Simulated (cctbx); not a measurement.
# Structure factors of MnTlCl₃: free atoms against the crystal

MnTlCl₃ in the cubic space group Pm3̄m, a = 5.059 Å. Static structure factors of the conventional cell, from a density by PBE in GPAW (a 450 eV cutoff and 4 × 4 × 4 k-points), are set against those of free spherical atoms at the same places. The cell and the atoms were relaxed with PBE first. The run is spin-polarised and started ferromagnetic. The right panel gives the relative changes of the structure factors for X-rays and for electrons, without the weakest reflections.

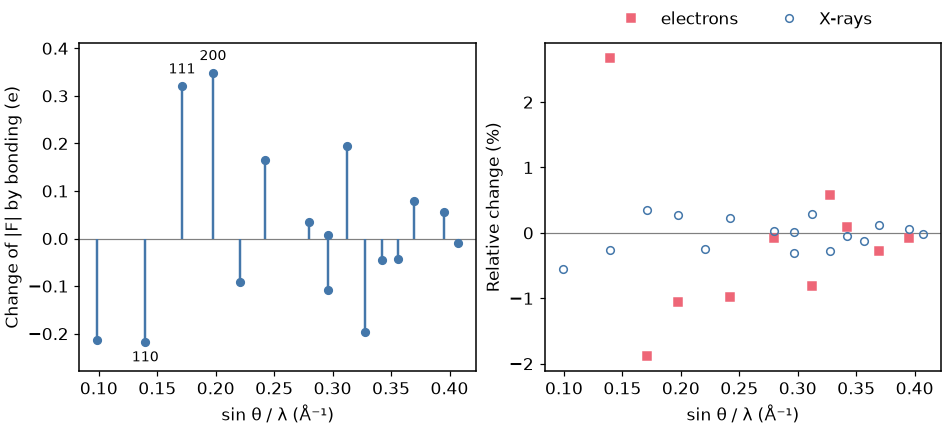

Among the reflections shown the largest change is on 200: |F| goes from 124.25 to 124.60 e, a change of +0.3 %. Electrons feel the nuclei and the electrons together, and at low angles the two nearly cancel, so the same change of density weighs more: for electrons the structure factor of 110 changes by 2.7 %, for X-rays by −0.3 %.

Whether MnTlCl₃ takes this structure at room conditions isn't tested here.

Values given without a source come from calculations.

Measured cost of this study's runs, whether or not they are used above (MnTlCl3), on shared hosts:

| program | run | level | atoms | k-mesh | cutoff | hardware | wall time |
| --- | --- | --- | --- | --- | --- | --- | --- |
| GPAW | SCF and density | PBE, spin-polarised | 5 | 4×4×4 | 450 eV | 4 MPI ranks of Intel Xeon Platinum 8375C at 2.90GHz (Ice Lake) | 13 s |
| cctbx | structure factors | – | – | – | – | 1 thread of Intel Xeon Platinum 8375C at 2.90GHz (Ice Lake) | 0.23 s |

Each time is that of one step. Some steps read the files of earlier runs, which need not all be listed here.
